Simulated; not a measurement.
## Simulated STM of Cu(110)-(1x2)-As, longbridge site

Aim: Tersoff-Hamann images and vacuum spectra of Cu(110)-(1x2)-As, longbridge site.

Calculated with an electronic-structure code; plane-wave DFT, PBE-D3(BJ), built-in PAW, in the first sound run; inputs show where later runs differ.

### Step 1. The starting structure

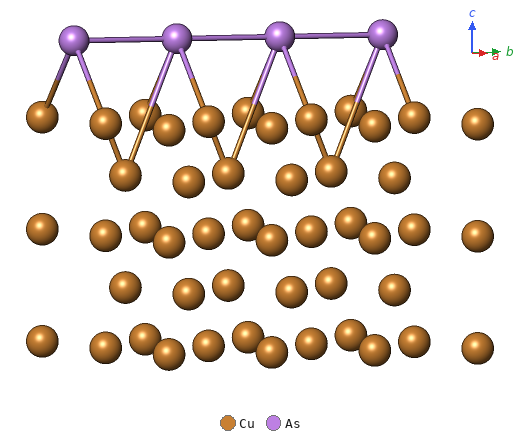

Start, viewed from the side, with the c axis up; copper orange, arsenic purple. 1×3×1 cells are drawn. Bonds to atoms that aren't drawn are left out. Some periodic images of atoms are drawn too.

The cell holds 11 atoms: 10 Cu and 1 As. Cell: a = 7.220 Å, b = 2.553 Å, c = 23.920 Å, α = 90.0°, β = 90.0°, γ = 90.0°. Vacuum lies along c.

Coordinates:

```cif
data_structure
_symmetry_space_group_name_H-M 'P 1'
_symmetry_Int_Tables_number 1
_cell_length_a 7.2200
_cell_length_b 2.5527
_cell_length_c 23.9203
_cell_angle_alpha 90.000
_cell_angle_beta 90.000
_cell_angle_gamma 90.000
_cell_volume 440.85
loop_
_atom_site_label
_atom_site_type_symbol
_atom_site_fract_x
_atom_site_fract_y
_atom_site_fract_z
_atom_site_occupancy
Cu1 Cu 0.00000 0.00000 0.35535 1
Cu2 Cu 0.50000 0.00000 0.35535 1
Cu3 Cu 0.25000 0.50000 0.40870 1
Cu4 Cu 0.75000 0.50000 0.40870 1
Cu5 Cu 0.00000 0.00000 0.46206 1
Cu6 Cu 0.50000 0.00000 0.46206 1
Cu7 Cu 0.25000 0.50000 0.51542 1
Cu8 Cu 0.75000 0.50000 0.51542 1
Cu9 Cu 0.00000 0.00000 0.56878 1
Cu10 Cu 0.50000 0.00000 0.56878 1
As11 As 0.25000 0.00000 0.64465 1
```

### Step 2. Relaxing the slab

The structure is relaxed first, because levels and dipoles at a surface follow the positions of the outer atoms.

input.yaml reads:

```yaml
crystal:
  lattice:
    - [7.22, 0.0, 0.0]
    - [0.0, 2.5526554801, 0.0]
    - [0.0, 0.0, 23.9202707393]
  atoms:
    - { symbol: Cu, position: [0.0, 0.0, 0.3553471486] }
    - { symbol: Cu, position: [0.5, 0.0, 0.3553471486] }
    - { symbol: Cu, position: [0.25, 0.5, 0.4087047277] }
    - { symbol: Cu, position: [0.75, 0.5, 0.4087047277] }
    - { symbol: Cu, position: [0.0, 0.0, 0.4620623069] }
    - { symbol: Cu, position: [0.5, 0.0, 0.4620623069] }
    - { symbol: Cu, position: [0.25, 0.5, 0.5154198861] }
    - { symbol: Cu, position: [0.75, 0.5, 0.5154198861] }
    - { symbol: Cu, position: [0.0, 0.0, 0.5687774653] }
    - { symbol: Cu, position: [0.5, 0.0, 0.5687774653] }
    - { symbol: As, position: [0.25, 0.0, 0.6446528514] }
kpoints:
  mp_grid: { grid: [4, 11, 1] }
hamiltonian:
  xc: pbe
  dispersion: d3bj
scf:
  occupations: { method: fermi_dirac, width: 0.1 }
  convergence: { dr2_threshold: 1.0e-08 }
efield:
  axis: 3
  dipole_correction: true
  ramp_position: 0.97
  ramp_width: 0.06
relax:
  f_tol: 0.015
  max_steps: 90
  constraints: [{ sites: [0, 1, 2, 3] }]
output:
  write_potential: true
  write_density: true
  volumetric_format: npy
```

Started as:

```console
$ dft run input.yaml --threads 4 --pin off --max-ram 12288MiB --backend cpu --events-out ev --progress --plain --runs-dir out
```

Numbers of over 12 decimals in the logs are rounded to 6 here.

The log of the run:

```text
Engine: dft, aarch64-unknown-linux-gnu
Pseudopotentials: kind: paw
Pseudopotential: Cu, paw, valence charge 19, recommended cutoff 420 eV (normal), Cu.paw
Pseudopotential: As, paw, valence charge 15, recommended cutoff 420 eV (normal), As.paw
Functional definition: PBE
  parameter kappa = 0.804
  parameter beta = 0.066725
  exchange = pbe_x(kappa = kappa, mu = beta*pi^2/3)
  correlation = pbe_c(beta = beta)
Crystal: 11 atoms, lattice volume = 440.855 Å³
Basis set: ecut = 420 eV, 8659 PW (Γ), exchange–correlation on 100×36×320 points (8 copies of the dense FFT grid, shifted against one another)
Bands: 123, of which v1, the nominal top of the filled ones, is band 103 counted from 1 (102 counted from 0)
Symmetry: 4 space group operations
Space group: Pmm2 (ITA 25), of the structure as read, at distance tolerance 7.6e-5 Å
k-points: 18 of 44
Non-local potential: Cu, projectors of the file, l = 0: 3, l = 1: 2, l = 2: 3, l = 3: 1
Non-local potential: As, projectors of the file, l = 0: 2, l = 1: 2, l = 2: 3, l = 3: 1
PAW form: soft (Blöchl's): semilocal exchange-correlation on the pseudo side does not see the compensation charge
PAW one-centre angular grid: Cu, 590 points (default); XC on 64 Gauss nodes
PAW one-centre angular grid: As, 590 points (default); XC on 64 Gauss nodes
Initial density: superposition of atomic densities (neutral atoms: chi_scale 0, normalization atom), corrected by the library's trained network
Initial wavefunctions: pseudopotential atomic-orbital guess
Functional: x = pbe(κ = 0.804, μ = 0.219515), c = pbe(β = 0.066725)
SCF iter   1: F=—  HF=-71108.973014 eV  |F-HF|=—  |Δ(HF+E_count)|=         —  Δρ=2.96e-3  dr2=3.46e-1  ethr=1.77e-3  p=-0.038 e·Å  D=-1.55e-2 V/Å  ΔV_dip=0.37 eV  dr2_dipole=1.34e-1  V_vac-E_F(+/−)=4.58/4.21 eV  ⟨swp⟩=7.6  Hψ=9294  notcnv=0  defer=91
efield: sawtooth ramp at fractional position 0.9700 (set: `efield.ramp_position`, or a place that a band, a saddle search or an elastic batch's reference lends), width 0.0600; the density the first Hamiltonian is built on has a dipole p = -0.038 e·Å; the dipole correction subtracts the counter field D = -1.55e-2 V/Å, which shifts the + side's vacuum level by +0.37 eV against the − side's; the planar-averaged density in the ramp window peaks in size at 7.9e-6 e/Å³
preconditioner: auto → LDOS  [metal: Δε(μ)=0.034 eV  Ē_g=7.672 eV  σ=0.100 eV  W_gap=0.08  n_scr=78 (ndim 8)  ℏωp=19.0 eV  f_vac=0.632  D(μ)=4.03/eV (n_scr^D=22)  β→1.0]
SCF iter   2: F=—  HF=-71108.979414 eV  |F-HF|=—  |Δ(HF+E_count)|=   6.40e-3  Δρ=4.29e-3  dr2=6.61e-2  ethr=1.69e-4  p=-0.022 e·Å  D=-9.01e-3 V/Å  ΔV_dip=0.22 eV  dr2_dipole=4.86e-4  V_vac-E_F(+/−)=4.57/4.35 eV  ⟨swp⟩=2.0  Hψ=3805  notcnv=0  defer=155
SCF iter   3: F=—  HF=-71108.970994 eV  |F-HF|=—  |Δ(HF+E_count)|=   8.42e-3  Δρ=2.60e-3  dr2=1.78e-2  ethr=3.22e-5  p=-0.020 e·Å  D=-8.30e-3 V/Å  ΔV_dip=0.20 eV  dr2_dipole=6.36e-4  V_vac-E_F(+/−)=4.54/4.35 eV  ⟨swp⟩=2.0  Hψ=3849  notcnv=0  defer=155
SCF iter   4: F=—  HF=-71108.967259 eV  |F-HF|=—  |Δ(HF+E_count)|=   3.73e-3  Δρ=5.26e-4  dr2=1.53e-3  ethr=8.70e-6  p=-0.020 e·Å  D=-8.09e-3 V/Å  ΔV_dip=0.19 eV  dr2_dipole=1.91e-4  V_vac-E_F(+/−)=4.53/4.33 eV  ⟨swp⟩=2.2  Hψ=3122  notcnv=0  defer=155
SCF iter   5: F=—  HF=-71108.967134 eV  |F-HF|=—  |Δ(HF+E_count)|=   1.26e-4  Δρ=2.95e-4  dr2=3.39e-4  ethr=7.48e-7  p=-0.019 e·Å  D=-7.89e-3 V/Å  ΔV_dip=0.19 eV  dr2_dipole=2.69e-5  V_vac-E_F(+/−)=4.53/4.34 eV  ⟨swp⟩=2.8  Hψ=3227  notcnv=0  defer=155
SCF iter   6: F=—  HF=-71108.967114 eV  |F-HF|=—  |Δ(HF+E_count)|=   2.01e-5  Δρ=7.85e-5  dr2=3.98e-5  ethr=1.65e-7  p=-0.019 e·Å  D=-7.80e-3 V/Å  ΔV_dip=0.19 eV  dr2_dipole=2.68e-8  V_vac-E_F(+/−)=4.53/4.34 eV  ⟨swp⟩=2.0  Hψ=2998  notcnv=0  defer=155
SCF iter   7: F=—  HF=-71108.967145 eV  |F-HF|=—  |Δ(HF+E_count)|=   3.16e-5  Δρ=5.79e-5  dr2=1.44e-5  ethr=1.94e-8  p=-0.019 e·Å  D=-7.77e-3 V/Å  ΔV_dip=0.19 eV  dr2_dipole=9.43e-8  V_vac-E_F(+/−)=4.53/4.35 eV  ⟨swp⟩=2.0  Hψ=3063  notcnv=0  defer=155
SCF iter   8: F=—  HF=-71108.966999 eV  |F-HF|=—  |Δ(HF+E_count)|=   1.46e-4  Δρ=2.74e-5  dr2=3.20e-6  ethr=7.03e-9  p=-0.019 e·Å  D=-7.76e-3 V/Å  ΔV_dip=0.19 eV  dr2_dipole=1.54e-8  V_vac-E_F(+/−)=4.53/4.35 eV  ⟨swp⟩=2.0  Hψ=3159  notcnv=0  defer=155
SCF iter   9: F=—  HF=-71108.967000 eV  |F-HF|=—  |Δ(HF+E_count)|=   1.68e-6  Δρ=6.32e-6  dr2=1.94e-7  ethr=1.56e-9  p=-0.019 e·Å  D=-7.75e-3 V/Å  ΔV_dip=0.19 eV  dr2_dipole=1.63e-9  V_vac-E_F(+/−)=4.53/4.35 eV  ⟨swp⟩=2.0  Hψ=3116  notcnv=0  defer=155
SCF iter  10: F=—  HF=-71108.967001 eV  |F-HF|=—  |Δ(HF+E_count)|=   7.12e-7  Δρ=6.06e-6  dr2=1.23e-7  ethr=9.47e-11  p=-0.019 e·Å  D=-7.75e-3 V/Å  ΔV_dip=0.19 eV  dr2_dipole=2.21e-10  V_vac-E_F(+/−)=4.53/4.35 eV  ⟨swp⟩=2.8  Hψ=3597  notcnv=0  defer=155
SCF iter  11: F=—  HF=-71108.967001 eV  |F-HF|=—  |Δ(HF+E_count)|=   4.65e-8  Δρ=1.41e-6  dr2=1.28e-8  ethr=5.99e-11  p=-0.019 e·Å  D=-7.75e-3 V/Å  ΔV_dip=0.19 eV  dr2_dipole=1.74e-11  V_vac-E_F(+/−)=4.53/4.35 eV  ⟨swp⟩=2.0  Hψ=2958  notcnv=0  defer=155
SCF iter  12: F=-71108.967001 eV  HF=-71108.967001 eV  |F-HF|=3.15e-8  |Δ(HF+E_count)|=   2.78e-8  Δρ=9.68e-7  dr2=4.77e-9  ethr=4.88e-12  p=-0.019 e·Å  D=-7.75e-3 V/Å  ΔV_dip=0.19 eV  dr2_dipole=4.95e-14  V_vac-E_F(+/−)=4.53/4.35 eV  ⟨swp⟩=8.6  Hψ=13400  notcnv=0
SCF 1 converged in 12 iterations: F = -71108.967001 eV  dr2 = 4.77e-9
  greatest PAW one-centre occupation: 1.000 electrons in one spin orbital (limit 2), on the Cu atom at site 0 (counted from 0), in its partial waves of l = 0
relax step   1: F+E_penalty+E_count = -71108.96700131 eV  Δ(F+E_penalty+E_count) = +0.000e0 eV  max|allowed force component| = 1.170e0 eV/Å  Δτ_max = 0.0000 Å  (12 SCF iters, accepted)
Initial density: handed on by an earlier stage of this run
Initial wavefunctions: those handed on with the density
iter 1 solved again at ethr=1.35e-5 eV; its pass at ethr=3.10e-3 eV (dr2=2.76e-2 eV) is discarded
SCF iter   1: F=—  HF=-71109.149926 eV  |F-HF|=—  |Δ(HF+E_count)|=         —  Δρ=3.17e-3  dr2=2.79e-2  ethr=1.35e-5  p=-0.019 e·Å  D=-7.75e-3 V/Å  ΔV_dip=0.19 eV  dr2_dipole=1.94e-4  V_vac-E_F(+/−)=4.53/4.35 eV  ⟨swp⟩=2.1  Hψ=8814  notcnv=0  defer=135
[...]
relax step   3: F+E_penalty+E_count = -71109.23196157 eV  Δ(F+E_penalty+E_count) = -8.627e-2 eV  max|allowed force component| = 2.377e-1 eV/Å  Δτ_max = 0.1959 Å  (11 SCF iters, accepted)
[...]
relax step   4: F+E_penalty+E_count = -71109.28195130 eV  Δ(F+E_penalty+E_count) = -4.999e-2 eV  max|allowed force component| = 1.681e-1 eV/Å  Δτ_max = 0.1743 Å  (12 SCF iters, accepted)
[...]
relax step   5: F+E_penalty+E_count = -71109.28762092 eV  Δ(F+E_penalty+E_count) = -5.670e-3 eV  max|allowed force component| = 2.625e-2 eV/Å  Δτ_max = 0.0418 Å  (10 SCF iters, accepted)
SCF iter   1: F=—  HF=-71109.288541 eV  |F-HF|=—  |Δ(HF+E_count)|=         —  Δρ=7.24e-4  dr2=1.18e-3  ethr=5.67e-6  p=-0.019 e·Å  D=-7.61e-3 V/Å  ΔV_dip=0.18 eV  dr2_dipole=7.27e-7  V_vac-E_F(+/−)=4.49/4.31 eV  ⟨swp⟩=3.3  Hψ=4606  notcnv=0  defer=165
efield: sawtooth ramp at fractional position 0.9700 (set: `efield.ramp_position`, or a place that a band, a saddle search or an elastic batch's reference lends), width 0.0600; the density the first Hamiltonian is built on has a dipole p = -0.019 e·Å; the dipole correction subtracts the counter field D = -7.61e-3 V/Å, which shifts the + side's vacuum level by +0.18 eV against the − side's; the planar-averaged density in the ramp window peaks in size at 4.1e-6 e/Å³
preconditioner: auto → LDOS  [metal: Δε(μ)=0.004 eV  Ē_g=7.927 eV  σ=0.100 eV  W_gap=0.01  n_scr=78 (ndim 8)  ℏωp=19.0 eV  f_vac=0.644  D(μ)=4.50/eV (n_scr^D=24)  β→1.0]
SCF iter   2: F=—  HF=-71109.288145 eV  |F-HF|=—  |Δ(HF+E_count)|=   3.96e-4  Δρ=3.92e-4  dr2=5.22e-4  ethr=5.76e-7  p=-0.018 e·Å  D=-7.44e-3 V/Å  ΔV_dip=0.18 eV  dr2_dipole=1.44e-5  V_vac-E_F(+/−)=4.49/4.31 eV  ⟨swp⟩=2.1  Hψ=4296  notcnv=0  defer=165
SCF iter   3: F=—  HF=-71109.288094 eV  |F-HF|=—  |Δ(HF+E_count)|=   5.12e-5  Δρ=3.97e-4  dr2=4.04e-4  ethr=2.55e-7  p=-0.019 e·Å  D=-7.65e-3 V/Å  ΔV_dip=0.18 eV  dr2_dipole=4.67e-7  V_vac-E_F(+/−)=4.50/4.31 eV  ⟨swp⟩=2.1  Hψ=3899  notcnv=0  defer=165
SCF iter   4: F=—  HF=-71109.288009 eV  |F-HF|=—  |Δ(HF+E_count)|=   8.43e-5  Δρ=1.15e-4  dr2=3.65e-5  ethr=1.97e-7  p=-0.019 e·Å  D=-7.64e-3 V/Å  ΔV_dip=0.18 eV  dr2_dipole=5.44e-9  V_vac-E_F(+/−)=4.49/4.31 eV  ⟨swp⟩=2.0  Hψ=2932  notcnv=0  defer=165
SCF iter   5: F=—  HF=-71109.288024 eV  |F-HF|=—  |Δ(HF+E_count)|=   1.47e-5  Δρ=7.00e-5  dr2=1.27e-5  ethr=1.78e-8  p=-0.019 e·Å  D=-7.61e-3 V/Å  ΔV_dip=0.18 eV  dr2_dipole=1.71e-9  V_vac-E_F(+/−)=4.49/4.31 eV  ⟨swp⟩=2.0  Hψ=3348  notcnv=0  defer=165
SCF iter   6: F=—  HF=-71109.287914 eV  |F-HF|=—  |Δ(HF+E_count)|=   1.10e-4  Δρ=1.48e-5  dr2=7.59e-7  ethr=6.19e-9  p=-0.019 e·Å  D=-7.62e-3 V/Å  ΔV_dip=0.18 eV  dr2_dipole=2.76e-10  V_vac-E_F(+/−)=4.49/4.31 eV  ⟨swp⟩=2.0  Hψ=2963  notcnv=0  defer=165
SCF iter   7: F=—  HF=-71109.287914 eV  |F-HF|=—  |Δ(HF+E_count)|=   4.71e-7  Δρ=4.86e-6  dr2=8.44e-8  ethr=3.70e-10  p=-0.019 e·Å  D=-7.62e-3 V/Å  ΔV_dip=0.18 eV  dr2_dipole=4.09e-9  V_vac-E_F(+/−)=4.49/4.31 eV  ⟨swp⟩=2.1  Hψ=3776  notcnv=0  defer=165
SCF iter   8: F=—  HF=-71109.287915 eV  |F-HF|=—  |Δ(HF+E_count)|=   2.67e-7  Δρ=2.46e-6  dr2=1.87e-8  ethr=4.12e-11  p=-0.019 e·Å  D=-7.61e-3 V/Å  ΔV_dip=0.18 eV  dr2_dipole=6.82e-10  V_vac-E_F(+/−)=4.49/4.31 eV  ⟨swp⟩=2.0  Hψ=3064  notcnv=0  defer=165
SCF iter   9: F=-71109.287915 eV  HF=-71109.287915 eV  |F-HF|=1.49e-8  |Δ(HF+E_count)|=   1.07e-7  Δρ=7.23e-7  dr2=2.06e-9  ethr=4.88e-12  p=-0.019 e·Å  D=-7.61e-3 V/Å  ΔV_dip=0.18 eV  dr2_dipole=2.04e-10  V_vac-E_F(+/−)=4.49/4.31 eV  ⟨swp⟩=9.1  Hψ=14638  notcnv=0
SCF 6 converged in 9 iterations: F = -71109.287915 eV  dr2 = 2.06e-9
relax step   6: F+E_penalty+E_count = -71109.28791487 eV  Δ(F+E_penalty+E_count) = -2.940e-4 eV  max|allowed force component| = 5.331e-3 eV/Å  Δτ_max = 0.0101 Å  (9 SCF iters, accepted)
NSCF: frozen V_eff on 18 k-points
the band table was solved once a step of the walk had ended and its energy, with any forces and stress, was formed, with the checks that follow a solve (11631 applications of the Hamiltonian). They found nothing against the state; the energy, forces and stress were not computed again (output.eigenvalues in the input reference)
WARN: The output density's exchange-correlation potential varies sharply where the density is thin. Do not read a vacuum level from v_tot or v_xc, or from such a field of the output density. On a cell that repeats whose density bears no net charge and no dipole along the vacuum's axis use v_es (v_loc + v_h of the components); under efield.dipole_correction with no amplitude use v_es + v_field, which holds any externa [...]
SCF converged after 9 iterations
Free energy (F): -71109.287915 eV
Harris-Foulkes:  -71109.287915 eV  (|F-HF|=1.49e-8)
Internal energy: -71109.145394 eV  (E = F + TS)
E sigma→0 (E₀):  -71109.216654 eV
Entropy (-TS):   -0.142521 eV (-12.956 meV/atom)
Fermi energy:    2.010153 eV
Dipole field:    D = -0.007601 V/Å  (p = -0.018518 e·Å, saw-weighted, corrected)
Work function:   Φ+ = 4.4935 eV   Φ− = 4.3117 eV
Levels:          The Fermi level and band energies are counted from a zero that moves with the ramp; work functions are not
--- Per-component energies (eV) ---
  E_band       = -6732.895563
  E_kinetic    = 3100.533304
  E_local      = -459414.093735  (includes V_loc(G=0)·N_el)
  E_nonlocal   = 3242.964154
  E_hartree    = 225938.691378
  E_xc         = -969.109166
  E_vxc        = -1227.023159  (∫ρ·V_xc dr)
  E_paw        = -18477.557791  (= ΣΔE_a)
  E_vpaw       = -4311.634622  (= ΣTr[D̂ρ^β])
  E_aug_tail   = 0.002795  (compensation charges beyond the density's cutoff)
  E_efield     = 0.000070  (sawtooth field / dipole correction)
  E_vefield    = -1.019224  (∫n·V_field dr)
  E_ewald      = 175473.853801
  E_disp       = -4.430205  (pairwise vdW)
  E_smearing   = -0.142521  (= −TS)
  E_closure    = 0.000000  (closes the sum)
  Σ components = -71109.287915   (vs F -71109.287915, Δ=0.00e0)
--- Forces (eV/Å), atoms counted from 1 ---
  atom   1  Cu    -0.02027026     0.00000000     0.42644308
  atom   2  Cu     0.02027026     0.00000000     0.42644308
  atom   3  Cu     0.00000000     0.00000000    -0.27734932
  atom   4  Cu     0.00000000     0.00000000    -0.57143638
  atom   5  Cu    -0.00410822     0.00000000    -0.00533082
  atom   6  Cu     0.00410822     0.00000000    -0.00533082
  atom   7  Cu     0.00000000     0.00000000     0.00301452
  atom   8  Cu     0.00000000     0.00000000     0.00433024
  atom   9  Cu    -0.00380938     0.00000000    -0.00131069
  atom  10  Cu     0.00380938     0.00000000    -0.00131069
  atom  11  As     0.00000000     0.00000000     0.00181917
  max |Σ_I F_I| component: 1.86e-5 eV/Å
--- Band table (eV; the first three rows and the last of 18) ---
  k-point 0: bands = [... 99 lower, 0.5421, 0.5805, 0.6393, 0.7750, 0.8142, 1.3142, 2.5359, 3.3522, ... 16 higher]
  k-point 1: bands = [... 99 lower, 0.5313, 0.6286, 0.7177, 0.9054, 1.1923, 1.8387, 2.7281, 3.5755, ... 16 higher]
  k-point 2: bands = [... 99 lower, 0.5760, 0.8866, 1.0143, 1.3494, 1.8489, 2.7243, 3.2811, 4.1836, ... 16 higher]
  k-point 17: bands = [... 99 lower, 2.0117, 2.2179, 2.7180, 2.9970, 3.0030, 4.0453, 4.3365, 4.7936, ... 16 higher]
--- Relaxed structure (6 steps of the walk, 6 accepted, 0 SCFs on fresh bases) ---
  F+E_penalty+E_count = -71109.28791487 eV   max|allowed force component| = 5.331e-3 eV/Å
  atoms:
    - { symbol: Cu, position: [0.0, 0.0, 0.3553471486] }
    - { symbol: Cu, position: [0.5, 0.0, 0.3553471486] }
    - { symbol: Cu, position: [0.25, 0.5, 0.408705] }
    - { symbol: Cu, position: [0.750000, 0.5, 0.408705] }
    - { symbol: Cu, position: [0.00505355, 0.0, 0.460820] }
    - { symbol: Cu, position: [0.494946, 0.0, 0.460820] }
    - { symbol: Cu, position: [0.25, 0.5, 0.518099] }
    - { symbol: Cu, position: [0.750000, 0.5, 0.510717] }
    - { symbol: Cu, position: [-0.026256, 0.0, 0.565951] }
    - { symbol: Cu, position: [0.526256, 0.0, 0.565951] }
    - { symbol: As, position: [0.25, 0.0, 0.619649] }
```

It took 3.6 min on 4 threads of Arm Neoverse V1, shared host; peak memory 1.7 GiB; 14 min of CPU time.

Step by step:

```csv
step,energy less that of the first step (eV),largest force component (eV/Å)
1,0.0000,1.1704
2,-0.1787,0.6722
3,-0.2650,0.2377
4,-0.3149,0.1681
5,-0.3206,0.0263
6,-0.3209,0.0053
```

The run keeps the 4 symmetry operations that it works with, so distortions that break them were not tested.

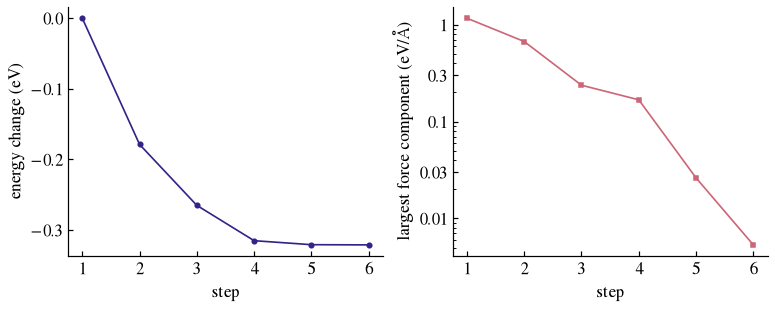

Energy and largest force along the relaxation.

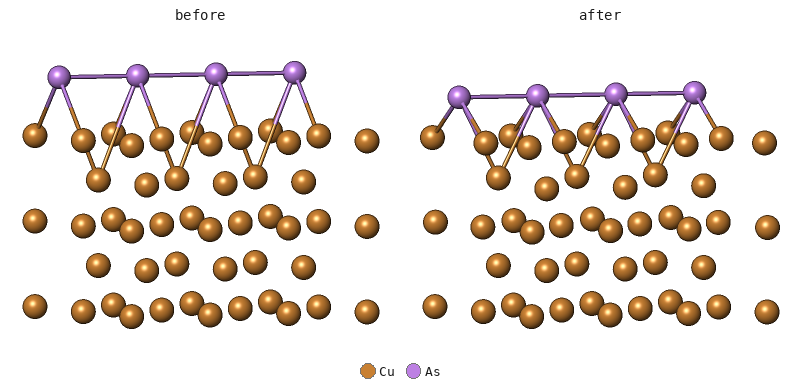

The structure before and after the relaxation, drawn at the same scale. Bonds to atoms that aren't drawn are left out.

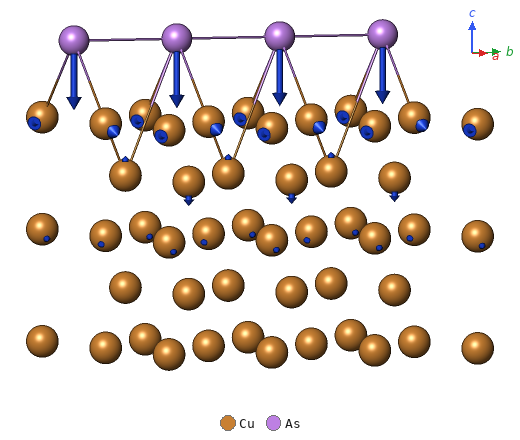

Displacements in the relaxation, exaggerated; the longest in the cell stands for 0.60 Å. Bonds to atoms that aren't drawn are left out. 1×3×1 cells are drawn. Some periodic images of atoms are drawn too.

The atoms that moved most (Å):

```csv
atom,dx,dy,dz,length
As11,0.000,0.000,-0.598,0.598
Cu10,0.190,0.000,-0.068,0.201
Cu9,-0.190,0.000,-0.068,0.201
Cu8,0.000,0.000,-0.112,0.112
Cu7,0.000,0.000,0.064,0.064
Cu6,-0.036,0.000,-0.030,0.047
Cu5,0.036,0.000,-0.030,0.047
```

This step gave:

```yaml
energy_at_zero_smearing: -71109.2167 eV
work_function_upper_face: 4.493 eV
work_function_lower_face: 4.312 eV
dipole_along_the_normal: -0.01852 e·Å
step_between_the_vacuum_levels: 0.1818 eV
```

The relaxation took 6 steps and lowered the energy by 0.32 eV; the largest force on the free atoms ends at 0.0053 eV/Å.

The work function of the upper face is 4.49 eV.

[end of part 1 of 3]

[Logs are printed without paths, hosts, clocks, repeated set-up lines and the standing remarks that a program may print on its own settings, such as how far it seeks lower states.]

[Hosts, paths, dates, database ids (printed as entryN), source tags and the programs' standing remarks are cut or masked in the printed files.]
